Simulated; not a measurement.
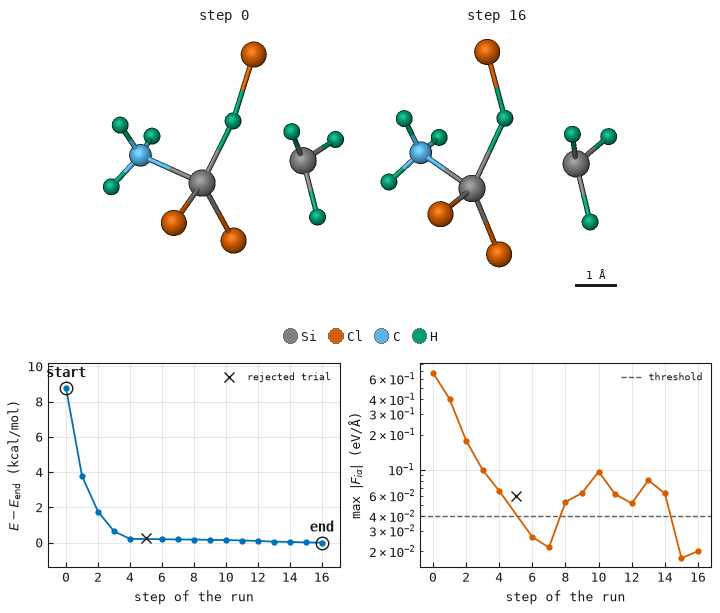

First and last geometry of a constrained relaxation of CH7Cl3Si2, with the history of the run. The picture is a ball-and-stick view, seen at a tilt.

The reaction that was planned forms Si1–Cl7, Si2–H6 and breaks Si1–Si2, H6–Cl7 (atoms numbered from 1 in input order).

Level of theory: RKS PBE0-D4/def2-SVP. (held fixed: the distance between atoms 1 (Si) and 7 (Cl), the distance between atoms 2 (Si) and 6 (H), the distance between atoms 1 (Si) and 2 (Si), the distance between atoms 6 (H) and 7 (Cl), counting from 1; force threshold 0.04 eV/Å; at most 150 steps)

Q: Read the history and describe the run.

A: It converged. Over 15 accepted moves (16 points after the start) the energy falls by 8.77 kcal/mol. The largest force component left free by the constraints goes from 0.68 to 0.02 eV/Å. The line search rejected the trial step at point 5 of the run, counted from 0. The forces were under the threshold at step 6 (counted from 0), but the run went on from there. The atom that moves furthest after the best rigid fit is a Cl atom (1.00 Å). By element the largest moves are Cl 1.00 Å, H 0.38 Å, C 0.22 Å, Si 0.18 Å. Near-neighbour distances that change, for instance: Cl–Si 3.012 → 3.566 Å, H–Si 1.738 → 1.941 Å, C–Si 1.907 → 1.853 Å, H–Si 1.448 → 1.486 Å. Bond angles that change, for instance: H–Si–H 123.9° → 114.8°, Cl–Si–C 106.4° → 111.5°, Si–C–H 112.0° → 107.7°.

| step | E − E(0), kcal/mol | largest force component, eV/Å | note |
| --- | --- | --- | --- |
| 0 | 0.00 | 0.6762 |  |
| 1 | -4.99 | 0.4030 |  |
| 2 | -7.01 | 0.1776 |  |
| 3 | -8.12 | 0.0995 |  |
| 4 | -8.55 | 0.0657 |  |
| 5 | -8.53 | 0.0590 | rejected |
| 6 | -8.57 | 0.0265 |  |
| 7 | -8.59 | 0.0216 |  |
| 8 | -8.59 | 0.0529 |  |
| 9 | -8.61 | 0.0632 |  |
| 10 | -8.62 | 0.0962 |  |
| 11 | -8.65 | 0.0617 |  |
| 12 | -8.67 | 0.0515 |  |
| 13 | -8.71 | 0.0812 |  |
| 14 | -8.72 | 0.0626 |  |
| 15 | -8.76 | 0.0175 |  |
| 16 | -8.77 | 0.0200 |  |

Cost: the PBE0-D4/def2-SVP run behind this (13 atoms in its input) needed 65 s of wall time on 4 threads of AMD EPYC 7R13. The command was `dft run in.yaml --threads 4 --pin off --events-out ev --progress --plain --max-ram 46080MiB --backend cpu`. The host was shared, and the program was a development build.
